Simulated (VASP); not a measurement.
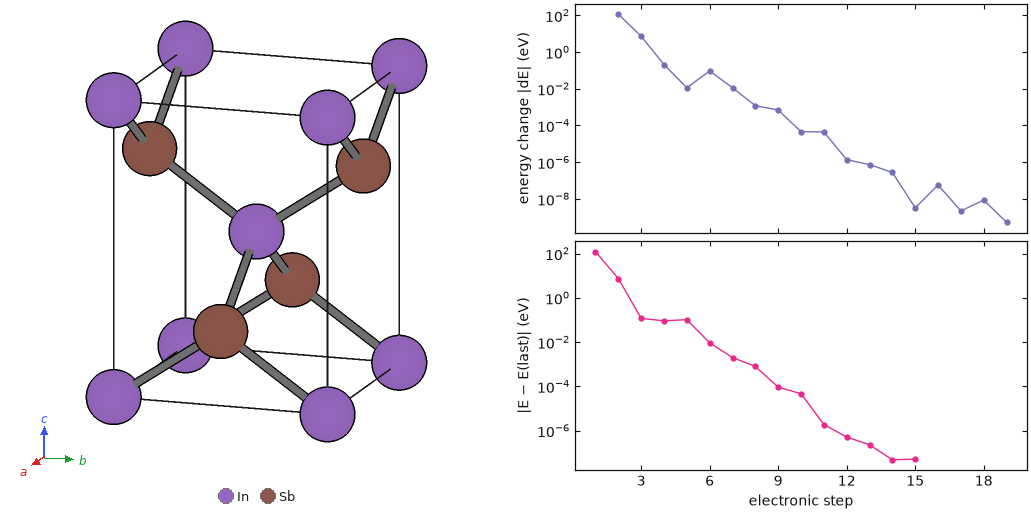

Beside the plot: the structure in its conventional cell.

The plot shows the electronic steps of a calculation: energy change |dE|, distance of the free energy from its last value. Energy differences below 3 × 10⁻⁸ eV aren't drawn.

InSb (2 atoms in the cell), run with VASP.

INCAR
```
ENCUT = 520.000000
SIGMA = 0.020000
GGA = PE
PREC = Accurate
IBRION = -1
ISIF = 2
ISMEAR = -1
NBANDS = 16
NELM = 120
NSW = 0
LASPH = .TRUE.
LCHARG = .FALSE.
LWAVE = .FALSE.
LREAL = .FALSE.
EDIFF = 1e-09
```

KPOINTS
```
KPOINTS created by Atomic Simulation Environment
0
Gamma
6 6 6
0 0 0
```

POSCAR
```
In Sb
 1.0000000000000000
     0.0000000000000000    3.3451032681999999    3.2078164390000001
     3.3451032681999999    0.0000000000000000    3.2078164390000001
     3.3451032681999999    3.3451032681999999    0.0000000000000000
 In  Sb
   1   1
Cartesian
  0.0000000000000000  0.0000000000000000  0.0000000000000000
  1.6725516340999997  1.6725516340999997  1.6039082194999998
```

**Was self-consistency reached?**

It converged, after 19 steps. The energy change falls unevenly and jumps up by a factor of two or more 3 times on the way down, most sharply at step 16 (by a factor of about 20). The jump at step 6 comes where the charge density, held fixed for the first 5 steps, starts to be updated.

**What is the energy change at the start and at the end?**

It starts near 100 and ends near 5 × 10⁻¹⁰ eV.

Timing: the VASP run behind this (2 atoms in its input) took 49 s on one MPI rank of Intel Xeon Platinum 8488C. Command: `mpirun -np 1 vasp_std`. The host was shared, so the time is rough.
